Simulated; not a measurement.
**LaHg: density-of-states calculation**

System: LaHg (Pm-3m, 2 atoms in the cell).
Method: DFT PBE+U by linear response, scalar-relativistic, plane waves, PAW, no spin polarisation.

It belongs to a series of runs on one base structure; here: U by linear-response. Figures and captions count atoms from 1; the log counts them from 0 in places.

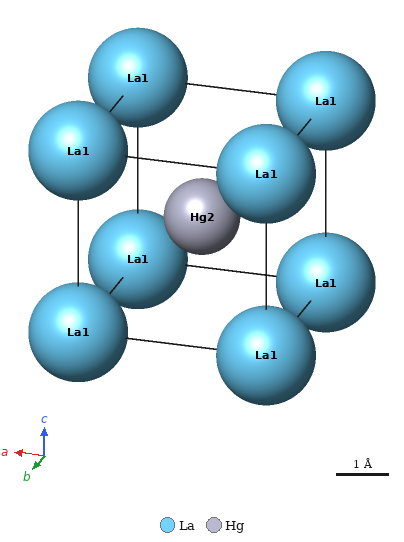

**Figure 1.** The structure (spheres-only view of the cell of the calculation, seen at an oblique angle; atoms are numbered from 1 in the order of the input).

Input file
```yaml
crystal:
  lattice:
    - [3.8369977981, 0.0, 0.0]
    - [0.0, 3.8369977981, 0.0]
    - [0.0, 0.0, 3.8369977981]
  atoms:
    - { symbol: La, position: [0.0, 0.0, 0.0] }
    - { symbol: Hg, position: [0.5, 0.5, 0.5] }
basis:
  ecutwfc: 420
  ecutrho_ratio: 4
kpoints:
  mp_grid: { grid: [6, 6, 6] }
hamiltonian:
  xc: pbe
  hubbard:
    sites: [{ species: La, l: f, u_eff: linear-response }]
    lr: { qmesh: [3, 3, 3] }
scf:
  occupations: { method: gaussian, width: 0.05 }
output:
  forces: true
  stress: true
  eigenvalues: true
  populations: true
  hubbard: { sites: [{ species: La, l: f }] }
  dos: { projected: true, de: 0.02 }
  write_density: true
  write_potential: true
  elf: true
  volumetric_format: npy
```

Machine: 4 threads of Intel Xeon (Sapphire Rapids), 16 GiB of memory available, shared host.

Command:
```bash
dft run input.yaml --threads 4 --pin off --max-ram 6144MiB --backend cpu --events-out ev --progress --plain --runs-dir out
```

Output
```
Warning: output.stress: scf.convergence.dr2_threshold = 1e-7 eV (the SCF's general default) is looser than the 2e-10 eV advised for a printed stress (1e-10 eV for each atom of the cell: 2). What an SCF threshold leaves in a stress goes as its square root, and in the free energy as the threshold itself, and one threshold admits the most on a small cell: of the crystals measured, under no hybrid functional and no lock of the moments, on runs that ended without the residual-converged pass, on stresses that held no estimate of that error, the worst erred by over 100 MPa in a component at 1e-7 eV an atom and by under 5 at 1e-10. Set scf.convergence.dr2_threshold to 2e-10 eV or tighter. The threshold is an SCF's pass mark: one that does not reach it within its budget of iterations ends unconverged, or closes short of it on a stop that the run arms, and scf.convergence.dr2_threshold's page says what that costs each kind of run
La: projections on atomic orbitals take those of the free atom [Kr 4d10] 4f0 5s2 5p6 5d1 6s2, of charge +0.00 (hamiltonian.pseudopotentials.projection_atoms); the dataset's partial waves leave at most 1.9e-5 of an orbital's norm unspanned inside its sphere
Hg: projections on atomic orbitals take those of the free atom [Kr 4d10 4f14] 5s2 5p6 5d10 6s2, of charge +0.00 (hamiltonian.pseudopotentials.projection_atoms); the dataset's partial waves leave at most 1.0e-4 of an orbital's norm unspanned inside its sphere
Engine: dft, x86_64-unknown-linux-gnu
Pseudopotentials: kind: paw
Pseudopotential: La, paw, valence charge 11, recommended cutoff 420 eV (normal), La.paw
Pseudopotential: Hg, paw, valence charge 20, recommended cutoff 420 eV (normal), Hg.paw
Functional definition: PBE
  parameter kappa = 0.804
  parameter beta = 0.06672455060314922
  exchange = pbe_x(kappa = kappa, mu = beta*pi^2/3)
  correlation = pbe_c(beta = beta)
davidson cushion auto → on  (block headroom 4 < Hubbard manifold empty extent 7; pin scf.eigensolver.cushion to override)
LR-U cycle 1: input U_eff = [0.000] eV
Crystal: 2 atoms, lattice volume = 56.490 Å³
Basis set: ecut = 420 eV, 1141 PW (Γ), exchange–correlation on 54×54×54 points (8 copies of the dense FFT grid, shifted against one another)
Bands: 20, of which v1, the nominal top of the filled ones, is band 16 counted from 1 (15 counted from 0)
Symmetry: 48 space group operations
Space group: Pm-3m (ITA 221), of the structure as read, at distance tolerance 3.8e-5 Å
k-points: 20 of 216
Non-local potential: La, projectors of the file, l = 0: 3, l = 1: 2, l = 2: 2, l = 3: 3
Non-local potential: Hg, projectors of the file, l = 0: 3, l = 1: 2, l = 2: 2, l = 3: 1
PAW form: soft (Blöchl's): semilocal exchange-correlation on the pseudo side does not see the compensation charge
PAW one-centre angular grid: La, 590 points (default); XC on 64 Gauss nodes
PAW one-centre angular grid: Hg, 590 points (default); XC on 64 Gauss nodes
Initial density: superposition of atomic densities (chi_scale 0.1, normalization cell, long waves kept (reshape's long-wave potential 0.00 eV rms))
Initial wavefunctions: pseudopotential atomic-orbital guess
Functional: x = pbe(κ = 0.804, μ = 0.2195149727645171), c = pbe(β = 0.06672455060314922)
iter 1 solved again at ethr=4.94e-2 eV; its pass at ethr=1.00e-1 eV (dr2=1.53e1 eV) is discarded
SCF iter   1: F=—  HF=-20067.678203 eV  |F-HF|=—  |Δ(HF+E_count)|=         —  Δρ=1.14e-1  dr2=1.53e1  ethr=4.94e-2  ⟨swp⟩=2.0  Hψ=1986  notcnv=0
preconditioner: auto → Resta (q_TF=auto, 2.469 Å⁻¹)  ε∞=9.7  [insulator: Δε(μ)=0.070 eV  Ē_g=7.694 eV  σ=0.050 eV  W_gap=0.67  n_scr=18 (ndim 8)  ℏωp=22.6 eV  f_vac=0.000  D(μ)=3.27/eV (n_scr^D=26)  ε∞_Penn≈9.7]
iter 2 solved again at ethr=1.37e-3 eV; its pass at ethr=4.93e-2 eV (dr2=4.24e-1 eV) is discarded
SCF iter   2: F=—  HF=-20064.657631 eV  |F-HF|=—  |Δ(HF+E_count)|=    3.02e0  Δρ=2.65e-2  dr2=4.06e-1  ethr=1.37e-3  ⟨swp⟩=6.2  Hψ=2186  notcnv=0  defer=1
SCF iter   3: F=—  HF=-20064.563492 eV  |F-HF|=—  |Δ(HF+E_count)|=   9.41e-2  Δρ=1.47e-2  dr2=1.17e-1  ethr=1.31e-3  ⟨swp⟩=4.5  Hψ=1000  notcnv=0
SCF iter   4: F=—  HF=-20064.535294 eV  |F-HF|=—  |Δ(HF+E_count)|=   2.82e-2  Δρ=1.48e-3  dr2=6.63e-4  ethr=3.76e-4  ⟨swp⟩=5.3  Hψ=1232  notcnv=0
SCF iter   5: F=—  HF=-20064.535897 eV  |F-HF|=—  |Δ(HF+E_count)|=   6.03e-4  Δρ=5.59e-4  dr2=1.13e-4  ethr=2.14e-6  ⟨swp⟩=4.4  Hψ=1105  notcnv=0
SCF iter   6: F=—  HF=-20064.535918 eV  |F-HF|=—  |Δ(HF+E_count)|=   2.06e-5  Δρ=1.03e-4  dr2=6.48e-6  ethr=3.65e-7  ⟨swp⟩=3.6  Hψ=972  notcnv=0
SCF iter   7: F=—  HF=-20064.535920 eV  |F-HF|=—  |Δ(HF+E_count)|=   2.19e-6  Δρ=3.52e-5  dr2=4.86e-7  ethr=2.09e-8  ⟨swp⟩=4.2  Hψ=1034  notcnv=0
SCF iter   8: F=—  HF=-20064.535920 eV  |F-HF|=—  |Δ(HF+E_count)|=   1.13e-7  Δρ=6.53e-6  dr2=3.17e-8  ethr=1.57e-9  ⟨swp⟩=3.5  Hψ=1016  notcnv=0  defer=1
SCF iter   9: F=—  HF=-20064.535920 eV  |F-HF|=—  |Δ(HF+E_count)|=   3.02e-9  Δρ=1.53e-6  dr2=2.88e-9  ethr=1.02e-10  ⟨swp⟩=4.2  Hψ=973  notcnv=0
SCF iter  10: F=—  HF=-20064.535920 eV  |F-HF|=—  |Δ(HF+E_count)|=  4.58e-10  Δρ=3.19e-7  dr2=7.23e-11  ethr=9.28e-12  ⟨swp⟩=4.2  Hψ=1019  notcnv=0
SCF iter  11: F=-20064.535920 eV  HF=-20064.535920 eV  |F-HF|=3.64e-12  |Δ(HF+E_count)|=  3.64e-12  Δρ=7.30e-8  dr2=5.49e-12  ethr=1.01e-12 (applied; sched 1.00e-12)  ⟨swp⟩=3.1  Hψ=839  notcnv=0
SCF 1 converged in 11 iterations: F = -20064.535920 eV  dr2 = 5.49e-12
  greatest PAW one-centre occupation: 1.000 electrons in one spin orbital (limit 2), on the Hg atom at site 1 (counted from 0), in its partial waves of l = 0
LR-U reference ψ shed before the perturbed-orbit SCFs — 0.01 GiB of wavefunction and exchange-operator storage released
NSCF: frozen V_eff on 20 k-points
NSCF: frozen V_eff on 168 k-points
DFPT response loops at q = (0, 0.3333333333333333, 0.3333333333333333) (fractional): preconditioner auto → Kerker (q_TF=auto, 2.469 Å⁻¹) (partly filled bands, converged f_vac=0.000); β = 1.00, the filter's whole step (`scf.mixing.beta` (0.50) is not read by the response loops under this deck's `scf.mixing.preconditioner`; to damp them name `kerker` or `kerker_dos`, under which they read `scf.mixing.beta`, and type it under 1.00, their step now; both keys bind the ground state too); Broyden in place of MSR1
NSCF: frozen V_eff on 120 k-points
DFPT response loops at q = (0, 0, 0.3333333333333333) (fractional): mixed as the last ones told, above
NSCF: frozen V_eff on 112 k-points
DFPT response loops at q = (0.3333333333333333, 0.3333333333333333, 0.3333333333333333) (fractional): mixed as the last ones told, above
NSCF: frozen V_eff on 20 k-points
DFPT response loops at q = (0, 0, 0) (fractional): mixed as the last ones told, above
LR-U cycle 1: largest |computed − input| of the U and V asked for = 3.0768 eV
LR-U result after 1 cycle(s), on the 3×3×3 q mesh at shift [0, 0, 0]:
  orbit [0]: n₀ = 0.1778, χ₀ = -0.1309 eV⁻¹, χ = -0.0933 eV⁻¹, U = 3.077 eV (written back: yes)
  q = [0.0000, 0.0000, 0.0000], weight 0.0370: sites [0] shifted on 20 pairs of k-points with 20 bands, 4 passes, the loops' stops and last bands leave some 3.3e-5 eV⁻¹ in χ
  q = [0.0000, 0.0000, 0.3333], weight 0.2222: sites [0] shifted on 60 pairs of k-points with 20 bands, 6 passes, the loops' stops and last bands leave some 2.3e-5 eV⁻¹ in χ
  q = [0.0000, 0.3333, 0.3333], weight 0.4444: sites [0] shifted on 84 pairs of k-points with 20 bands, 6 passes, the loops' stops and last bands leave some 2.2e-5 eV⁻¹ in χ
  q = [0.3333, 0.3333, 0.3333], weight 0.2963: sites [0] shifted on 56 pairs of k-points with 20 bands, 6 passes, the loops' stops and last bands leave some 2.2e-5 eV⁻¹ in χ
SCF iter   1: F=—  HF=-20067.310204 eV  |F-HF|=—  |Δ(HF+E_count)|=         —  Δρ=1.06e-1  dr2=1.23e1  ethr=3.10e-3  ⟨swp⟩=3.4  Hψ=1493  notcnv=0
preconditioner: auto → Resta (q_TF=auto, 2.469 Å⁻¹)  ε∞=7.6  [insulator: Δε(μ)=0.109 eV  Ē_g=8.789 eV  σ=0.050 eV  W_gap=0.60  n_scr=18 (ndim 8)  ℏωp=22.6 eV  f_vac=0.000  D(μ)=4.17/eV (n_scr^D=32)  ε∞_Penn≈7.6]
SCF iter   2: F=—  HF=-20064.470562 eV  |F-HF|=—  |Δ(HF+E_count)|=    2.84e0  Δρ=2.32e-2  dr2=4.71e-1  ethr=3.10e-3  ⟨swp⟩=3.2  Hψ=1030  notcnv=0  defer=4
preconditioner: auto → Kerker (q_TF=auto, 2.469 Å⁻¹)  [metal: Δε(μ)=0.047 eV  Ē_g=10.379 eV  σ=0.050 eV  W_gap=0.42  n_scr=18 (ndim 8)  ℏωp=22.6 eV  f_vac=0.000  D(μ)=6.77/eV (n_scr^D=92)]
SCF iter   3: F=—  HF=-20064.361863 eV  |F-HF|=—  |Δ(HF+E_count)|=   1.09e-1  Δρ=1.21e-2  dr2=8.91e-2  ethr=1.52e-3  ⟨swp⟩=2.8  Hψ=693  notcnv=0  defer=4
SCF iter   4: F=—  HF=-20064.343923 eV  |F-HF|=—  |Δ(HF+E_count)|=   1.79e-2  Δρ=2.33e-3  dr2=2.16e-3  ethr=2.87e-4  ⟨swp⟩=3.5  Hψ=842  notcnv=0  defer=4
SCF iter   5: F=—  HF=-20064.343732 eV  |F-HF|=—  |Δ(HF+E_count)|=   1.91e-4  Δρ=4.58e-4  dr2=7.10e-5  ethr=6.95e-6  ⟨swp⟩=2.2  Hψ=779  notcnv=0  defer=4
SCF iter   6: F=—  HF=-20064.343785 eV  |F-HF|=—  |Δ(HF+E_count)|=   5.27e-5  Δρ=1.18e-4  dr2=1.05e-5  ethr=2.29e-7  ⟨swp⟩=2.0  Hψ=708  notcnv=0  defer=4
SCF iter   7: F=-20064.343785 eV  HF=-20064.343785 eV  |F-HF|=2.15e-8  |Δ(HF+E_count)|=   4.24e-8  Δρ=1.37e-5  dr2=7.23e-8  ethr=3.23e-10  ⟨swp⟩=11.9  Hψ=3593  notcnv=0
SCF 2 converged in 7 iterations: F = -20064.343785 eV  dr2 = 7.23e-8
SCF converged after 7 iterations
Free energy (F): -20064.343785 eV
Harris-Foulkes:  -20064.343785 eV  (|F-HF|=2.15e-8)
Internal energy: -20064.341715 eV  (E = F + TS)
E sigma→0 (E₀):  -20064.342750 eV
Entropy (-TS):   -0.002070 eV (-1.035 meV/atom)
Fermi energy:    14.026941 eV
--- Per-component energies (eV) ---
  E_band       = -433.349811
  E_kinetic    = 798.484023
  E_local      = -3259.668564  (includes V_loc(G=0)·N_el)
  E_nonlocal   = 163.079334
  E_hartree    = 1389.829360
  E_xc         = -362.026146
  E_vxc        = -412.860359  (∫ρ·V_xc dr)
  E_hubbard    = 0.134042  (on-site DFT+U / exact-exchange correction)
  E_vhub       = 0.133040  (the Hubbard potential's part of the band-sum identity)
  E_paw        = -15358.290799  (= ΣΔE_a)
  E_vpaw       = -502.187098  (= ΣTr[D̂ρ^β])
  E_aug_tail   = 0.000916  (compensation charges beyond the density's cutoff)
  E_ewald      = -3435.883879
  E_smearing   = -0.002070  (= −TS)
  E_closure    = -0.000000  (closes the sum)
  Σ components = -20064.343785   (vs F -20064.343785, Δ=0.00e0)
--- Forces (eV/Å), atoms counted from 1 ---
  atom   1  La     0.00000000    -0.00000000     0.00000000
  atom   2  Hg     0.00000000    -0.00000000     0.00000000
  max |Σ_I F_I| component: 5.90e-29 eV/Å
--- Stress (GPa, compression-positive) ---
        4.124049       0.000000       0.000000
        0.000000       4.124049       0.000000
        0.000000       0.000000       4.124049
  P = ⅓ Tr σ = 4.1240 GPa (41.240 kbar)
--- Band table (eV; the first three rows and the last of 20) ---
  k-point 0: bands = ["-101.3766", "-49.7929", "-49.7929", "-49.7929", "-19.3112", "-2.7008", "-2.7008", "-2.7008", "6.3586", "6.3586", "6.8071", "6.8071", "6.8071", "6.9142", "13.8688", "13.8688", "16.5372", "16.5372", "16.5372", "16.6927"]
  k-point 1: bands = ["-101.3765", "-49.7933", "-49.7929", "-49.7929", "-19.2978", "-2.8914", "-2.6902", "-2.6902", "6.3915", "6.4876", "6.8052", "6.8052", "6.8186", "7.3427", "13.8320", "13.8880", "16.1537", "16.1537", "16.1959", "16.6737"]
  k-point 2: bands = ["-101.3763", "-49.7941", "-49.7930", "-49.7930", "-19.2712", "-3.2441", "-2.6689", "-2.6689", "6.4590", "6.7361", "6.8042", "6.8042", "6.8417", "8.4684", "12.6113", "13.7541", "15.2266", "15.2266", "16.3722", "16.6351"]
  k-point 19: bands = ["-101.3753", "-49.7943", "-49.7943", "-49.7943", "-19.1615", "-3.1956", "-3.1956", "-3.1956", "6.7642", "6.7642", "6.7642", "7.1616", "7.1616", "11.3775", "11.7623", "11.7623", "11.7623", "16.7346", "16.7346", "16.7346"]
Occupation matrices written to [file]
--- Löwdin populations: 2 sites ---
  site symbol       q [e]
     0     La     11.6163
     1     Hg     19.0857
  spilling = 0.009612 (of n_electrons = 31.000000)
--- Occupation matrices: 1 shell (run DFT+U table (all-electron-ortho-atomic); ε = 1.67e-3) ---
  La0 f_4F: site group Oh (m-3m)
  La0 f_4F -      Tr n = 0.0439  λ = 0.003 0.003 0.003 0.009 0.009 0.009 0.009  [3× z3 0.33 (T1u 1.00) T1u(1.00) | 4× z(x2-y2) 0.25 (T2u 0.75) T2u(0.75)]
  Tr n, λ and their labels are of the run-group-symmetrised matrices; stabiliser: 96 of 96 elements of G0×{1,Θ} (closed), max defect 3.6e-17 at τ = 3.5e-4
```

File populations.tsv
```
# site	symbol	l	j	q
# orbitals = lowdin
# n_electrons = 31.000000
# spilling = 0.009612
# projection_atom_La: [Kr 4d10] 4f0 5s2 5p6 5d1 6s2
# projection_atom_Hg: [Kr 4d10 4f14] 5s2 5p6 5d10 6s2
0	La	0_5S	-	1.952849
0	La	0_6S	-	0.847051
0	La	1_5P	-	5.960600
0	La	2_5D	-	2.762208
0	La	3_4F	-	0.093609
1	Hg	0_5S	-	1.973092
1	Hg	0_6S	-	1.269214
1	Hg	1_5P	-	5.991305
1	Hg	2_5D	-	9.852088
```

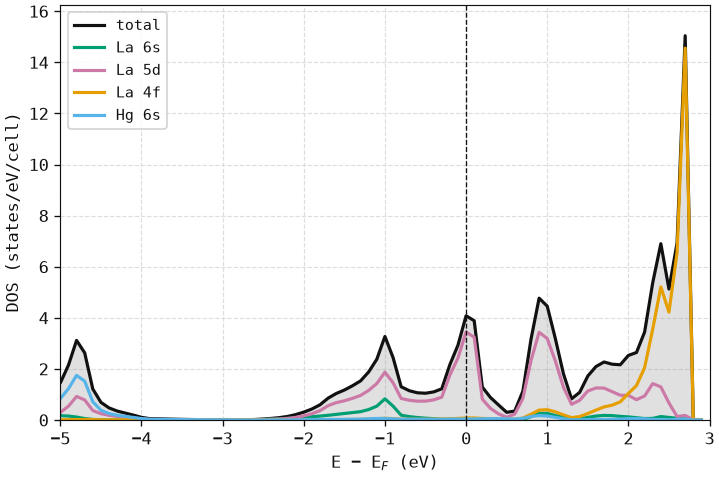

**Figure 2.** Density of states (projected on Löwdin-orthogonalised atomic shells), with energies from the Fermi level. There are states at the Fermi level: a metal at this level of theory.

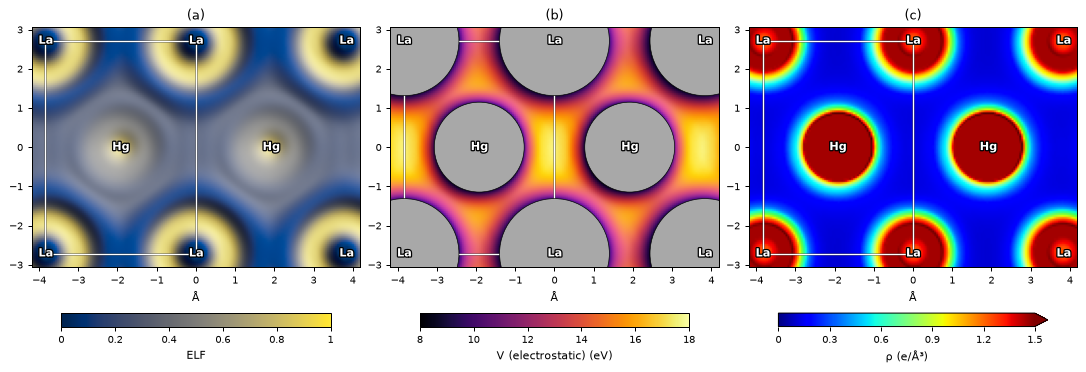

**Figure 3.** (a) ELF; (b) electrostatic potential energy of an electron; (c) valence pseudo-density on the (110) plane of the conventional cell. Grey discs, where drawn, cover atomic cores. Atoms in the plane: La and Hg. La–Hg (3.32 Å): ρ at the midpoint is about 0.15 e/Å³; the ELF is about 0.15 at the midpoint (no shared electron pair). Away from the nuclei the density in this plane falls to 0.07 e/Å³ at its lowest. The strong features right at La and Hg lie inside the PAW spheres (semicore, d or f shells) and say nothing about bonding. Outside the cores the potential energy rises away from the atoms and is highest about 1.9 Å from the nearest atoms; outside the discs it spans about 8 eV, and its zero is arbitrary. In a PAW calculation such maps are meaningful between the atoms, not at the nuclei.

Summary

```tsv
quantity	value
outcome	converged
space group (tolerance 0.01 Å)	Pm-3m (221)
electrons treated	31
free energy	−20064.3438 eV
Fermi energy	14.027 eV
gap on the k-point mesh	none (metallic)
pressure	4.12 GPa
largest force (length of the vector)	under 0.001 eV/Å
wall time	8.6 s (CPU time 31 s)
peak memory	0.6 GiB
```

The program warns: the SCF threshold is looser than advised for the printed stress. Spin–orbit coupling is left out, which matters for Hg.
